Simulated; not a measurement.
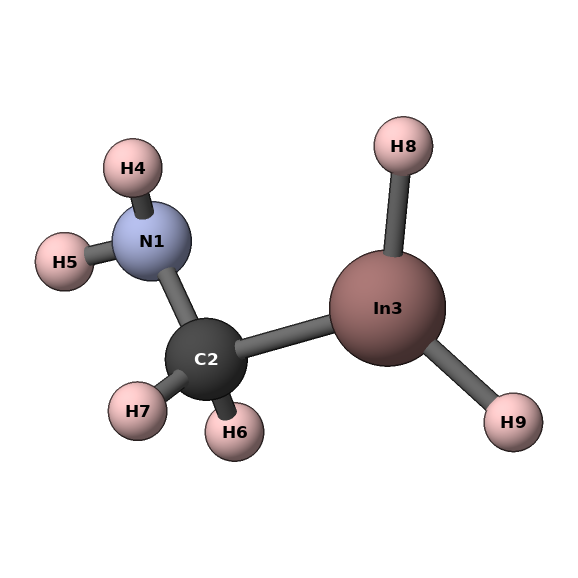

The questions are on Mulliken charges. Computed geometry: PBE0-D4/def2-TZVP optimisation. Method: RKS ωB97M-V/def2-TZVPP, core potentials on In.

Which atom carries the highest charge (most positive or least negative)?

Answer. In3 (0.47 e).

And the lowest?

Answer. C2 (−0.42 e).

Give the Mulliken charges atom by atom.

```json
{"atom": "N1", "value (e)": "−0.29"}
{"atom": "C2", "value (e)": "−0.42"}
{"atom": "In3", "value (e)": "0.47"}
{"atom": "H4", "value (e)": "0.11"}
{"atom": "H5", "value (e)": "0.10"}
{"atom": "H6", "value (e)": "0.14"}
{"atom": "H7", "value (e)": "0.12"}
{"atom": "H8", "value (e)": "−0.12"}
{"atom": "H9", "value (e)": "−0.11"}
```

Mulliken values depend strongly on the basis set and can even reverse the polarity of a bond.

The wB97M-V/def2-TZVPP single point behind this (9 atoms in its input) took 9 s of wall time on 2 threads of AMD EPYC 7R13. The host was shared with other jobs. The program was a development build.
